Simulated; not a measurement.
H₅NO₂Si

Input file:

```
crystal:
  periodic: [false, false, false]
  atoms:
    - {symbol: Si, position_ang: [-0.746226, -0.067326, 0.044851]}
    - {symbol: N, position_ang: [0.914820, -0.900689, -0.130278]}
    - {symbol: H, position_ang: [-0.237085, -1.602065, 0.195971]}
    - {symbol: O, position_ang: [-0.320874, 0.999186, 1.249211]}
    - {symbol: O, position_ang: [-1.005010, 0.766550, -1.354464]}
    - {symbol: H, position_ang: [1.655564, -0.772676, 0.551710]}
    - {symbol: H, position_ang: [1.261171, -1.183061, -1.039227]}
    - {symbol: H, position_ang: [-0.992263, 1.159357, 1.914394]}
    - {symbol: H, position_ang: [-0.530098, 1.600824, -1.432068]}
basis:
  gaussian: {orbitals: def2-TZVPP}
hamiltonian: {xc: pbe0, dispersion: d4}
output: {orbitals: {seedname: orbitals}}
```

Launched as:

```sh
dft run in.yaml --threads 4 --pin off --events-out ev --progress --plain --max-ram 9574MiB
```

A transition-state structure; geometry: PBE0-D4/def2-TZVP.

The calculation used RKS PBE0-D4/def2-TZVPP.

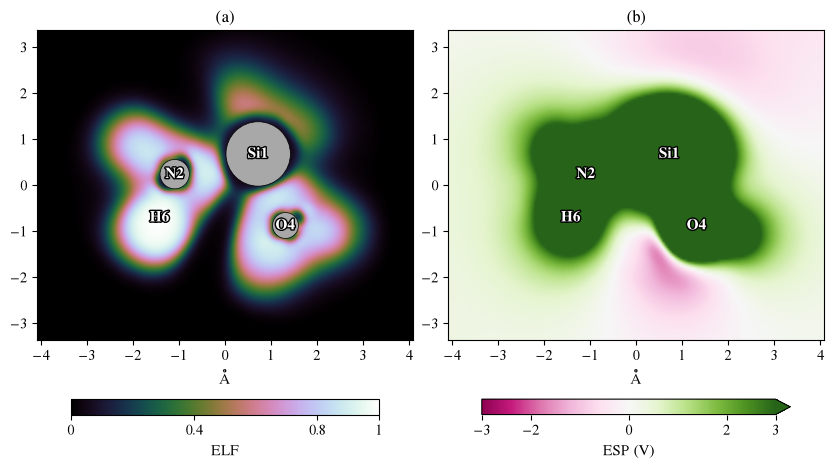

Figure 1. (a) electron localisation function; (b) electrostatic potential on the plane of atoms N2, Si1 and O4. Grey discs cover the atomic cores in the ELF map.

> Interpret the plot.

- Atoms in the plane: Si, N, O and H.
- Si–O (1.66 Å): the ELF peaks at about 0.85 between the atoms; a polar covalent bond.
- Si–N (1.87 Å): the ELF peaks at about 0.90 between the atoms: a shared but strongly polarised pair.
- N–H (1.01 Å): the ELF climbs to about 1 towards the hydrogen, as it does in any bond to H (an ordinary covalent bond to hydrogen).
- The ELF also peaks beside O4, away from the bonds: lone-pair regions.
- In this plane, outside the dense part of the molecule, the potential is most negative (−1.7 V) near O4.

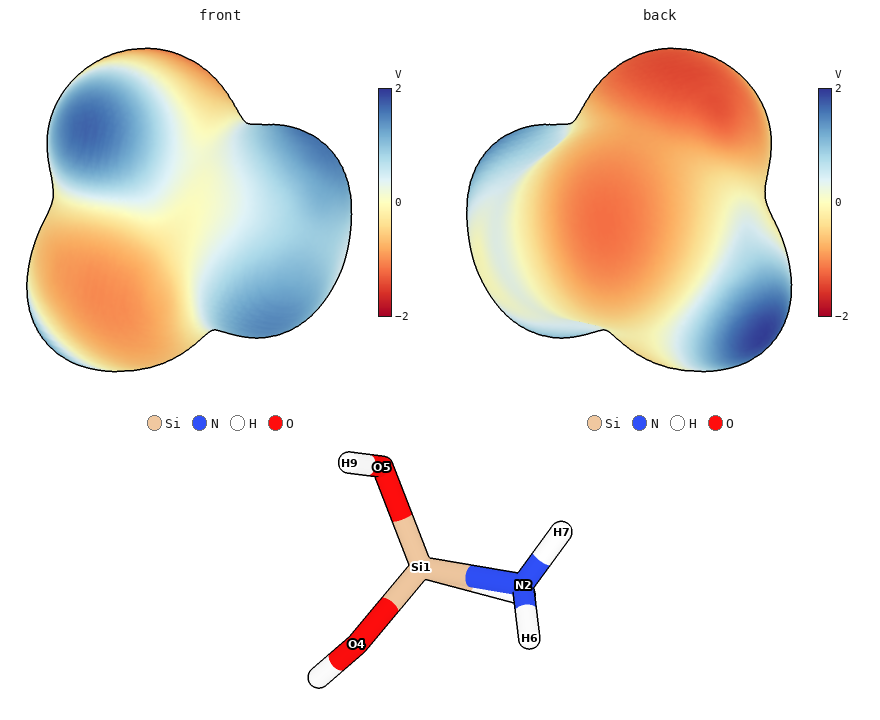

Figure 2. The molecular electrostatic potential painted on the density surface at 0.001 e/bohr³, seen from the front and from behind; the colour scale runs from red (negative) to blue (positive). The bare structure is drawn below in the same view.

> Which sites attract a positive test charge, and which a negative one?

A positive charge is drawn to the negative regions and a negative charge to the positive ones. The most negative region (about −1.4 V, or −32 kcal/mol for a unit charge) lies over O5, the most positive (about +1.9 V, or +44 kcal/mol for a unit charge) over H8. O5 is a likely acceptor of a hydrogen bond.

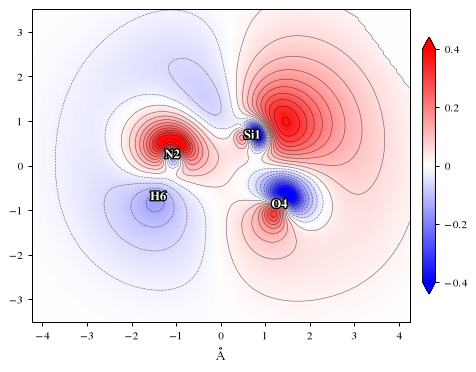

Figure 3. One frontier orbital on the plane of atoms N2, Si1 and O4 (values in Å⁻³ᐟ²; the overall sign is arbitrary).

> Which orbital is it: HOMO or LUMO?

The LUMO, at −0.21 eV. It lies mainly on Si1 (about 40 %), H3 (about 20 %) and N2 (about 15 %).

The PBE0-D4/def2-TZVPP run behind this (9 atoms in its input) took 2.2 s of wall time on 4 threads of Intel Xeon at 2.7 GHz. The host was shared, so the time is rough. The program was a development build.
